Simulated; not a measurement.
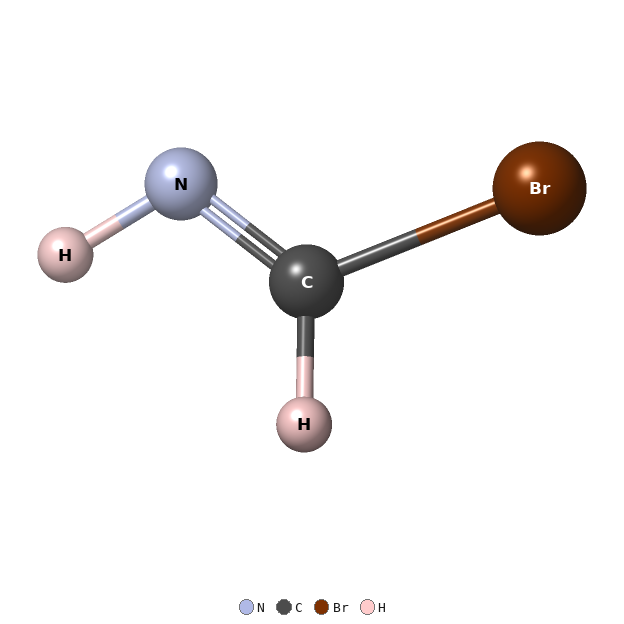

The structure as it stands in the input.

The calculation was set up as follows.

```yaml
crystal:
  periodic: [false, false, false]
  atoms:
    - {symbol: N, position_ang: [-0.868902, -0.440929, 0.229804]}
    - {symbol: C, position_ang: [0.237081, 0.068682, -0.028708]}
    - {symbol: Br, position_ang: [1.728203, -0.210044, 1.109967]}
    - {symbol: H, position_ang: [-1.558590, -0.193267, -0.479533]}
    - {symbol: H, position_ang: [0.512009, 0.701857, -0.872830]}
basis:
  gaussian: {orbitals: "6-31G*"}
magnetization: {spin_polarized: true, initial_magnetization: 0}
hamiltonian: {xc: {name: r2SCAN}}
correlation: {method: rpa}
md: {timestep: 0.5 fs, n_steps: 30, ensemble: nve, temperature: 1000, initial_velocities: maxwell_boltzmann, seed: 184}
```

It was started with:

```sh
dft run in.yaml --threads 2 --pin off --events-out ev --progress --plain --max-ram 4352MiB
```

Output:

```
Error: forces are implemented only for Hartree–Fock and Kohn–Sham states of molecules, for MP2, coupled cluster and FCI on these and for active spaces without a correction or with SC-NEVPT2: ask for no forces
```

The program refused the input.

The run behind this (5 atoms in its input) lasted 0.05 s of wall time on 2 threads of Arm Neoverse V2. The host was shared with other jobs. The program was a development build.
